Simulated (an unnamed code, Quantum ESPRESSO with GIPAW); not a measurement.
# ¹¹B MAS NMR of K₄B₁₄O₂₃ glass, calculated

Borate glass of composition K₄B₁₄O₂₃, as a cell of 41 atoms that classical molecular dynamics quenched from the melt and PBE relaxed. GIPAW shieldings (PBE, Quantum ESPRESSO) of its 14 B atoms became shifts by a line fitted to 4 measured values of crystals (zero: BF₃·OEt₂), with a scatter of 0.2 ppm, and field gradients by the unnamed code gave the quadrupolar shapes. The spectrum is drawn for fast spinning at 14.1 T, each atom's line broadened by 1.5 ppm. The legend counts the atoms of each kind, where the number in square brackets is that of bonded anions.

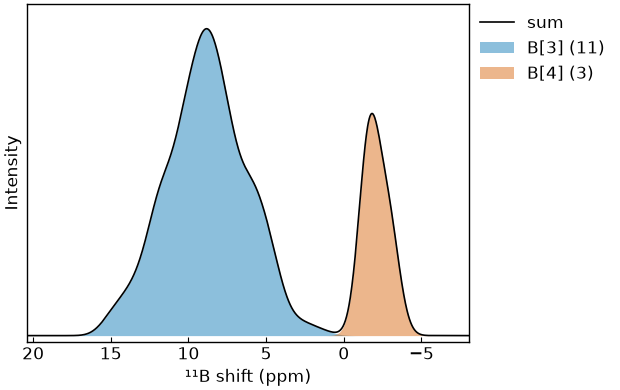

On average the isotropic shift is 12.9 ppm for B[3] and −1.7 ppm for B[4]. No two atoms of a glass have quite the same surroundings, which spreads their shifts into a band. Its humps here come from there being just 14 atoms. At 14.1 T the second-order quadrupolar effect moves the lines to the right of these isotropic shifts, by 3.3 ppm on average, and gives them a tail; both fall with the square of the field. The cell is small and was quenched fast, so it shows how the kinds of atom differ, not how many of each a real glass holds.

Wall times in the study that this comes from, which may hold more runs than are used here (PBE, K4B14O23, 41 atoms), on shared hosts:

| program | run | k-mesh | cutoff | hardware | wall time |
| --- | --- | --- | --- | --- | --- |
| unnamed code | cell relaxation | 2×2×2 | 420 eV | 4 threads of Arm Neoverse V1 | 14 min |
| unnamed code | SCF and fields at the nuclei | 2×2×2 | 420 eV | 4 threads of Arm Neoverse V1 | 23 s |

Each time is that of one step. Some steps read the files of earlier runs, which need not all be listed here.

[This study's Quantum ESPRESSO runs used a patched development version (8.0dev).]
